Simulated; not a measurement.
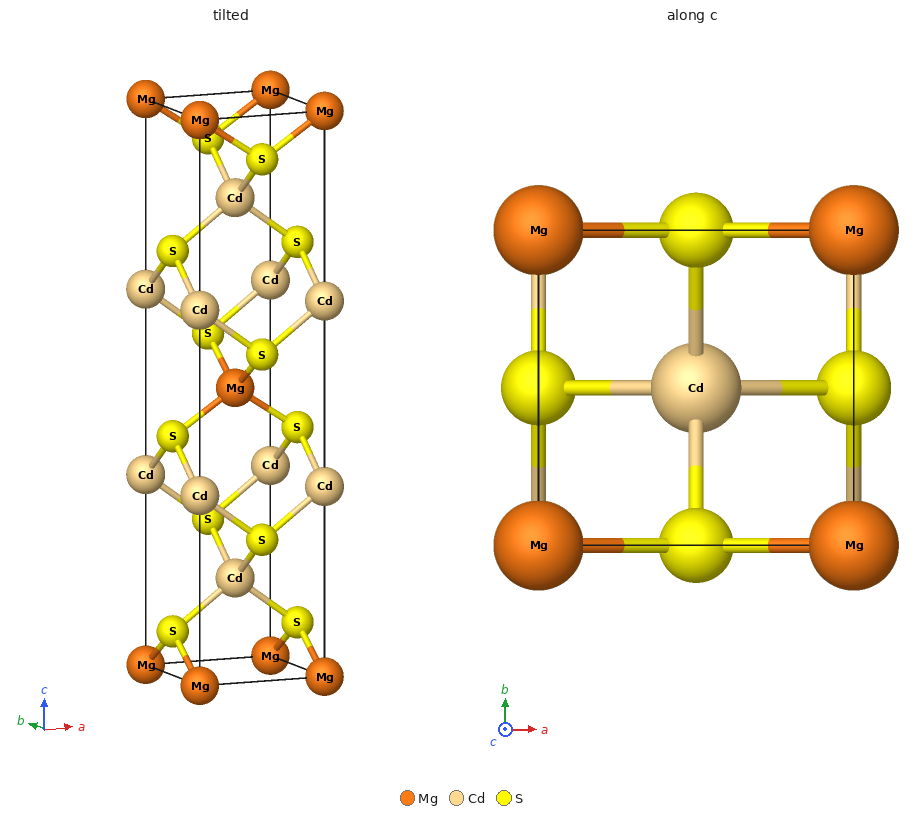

Crystal structure, ball-and-stick style, seen slightly off an axis and along the c axis. The conventional unit cell is outlined; an atom on or near a face, edge or corner is repeated at each equivalent position.

MgCd2S3, space group I-4m2 (No. 119), a = 4.142 Å, b = 4.142 Å, c = 17.487 Å, α = 90.00°, β = 90.00°, γ = 90.00°. Origin of the cell: a structure type filled with these elements by a generator (whether the compound takes this form wasn't checked). Earlier steps of the study, as a rule a relaxation of our own, may have changed the cell and positions, so they can lie some per cent off the listed ones. It was run through an electronic-structure code as a DFT input.

This one geometry was computed with an electronic-structure code (DFT, plane waves, PAW) at three levels of theory: PBE, r2SCAN and LDA.

> Which level gives the highest pressure at this volume, and what does that say about its equilibrium volume?

Highest: PBE (0.0 GPa), which points to the largest equilibrium volume. Lowest, with the smallest volume: LDA (-4.3 GPa). Levels within 0.5 GPa of each other can't be told apart.

> How does the band gap change with the level of theory?

LDA: a gap of 1.39 eV, direct; PBE: a gap of 1.66 eV, direct; r2SCAN: a gap of 2.14 eV, direct.

> Collect the results in a table.

| level | cutoff (eV) | k-mesh of the run's cell | gap (eV) | pressure (GPa) |
| --- | --- | --- | --- | --- |
| PBE | 420 | 10×10×10 | 1.66 | 0.0 |
| r2SCAN | 500 | 10×10×10 | 2.14 | -1.3 |
| LDA | 420 | 10×10×10 | 1.39 | -4.3 |

Gaps are taken on the k-mesh, the band path or extra points of each run.

Wall-clock times with 6 atoms in the input: LDA single point, 5.5 min; PBE single point, 6.5 min; r2SCAN single point, 10 min. They ran on one thread of Intel Xeon Platinum 8259CL (Skylake/Cascade Lake). Launch command: `dft run input.yaml --threads 1 --pin off --max-ram 2560MiB --backend cpu --events-out ev --progress --plain --runs-dir out`. Each time covers all that its run computed. The hosts were shared, and the program was a development build.
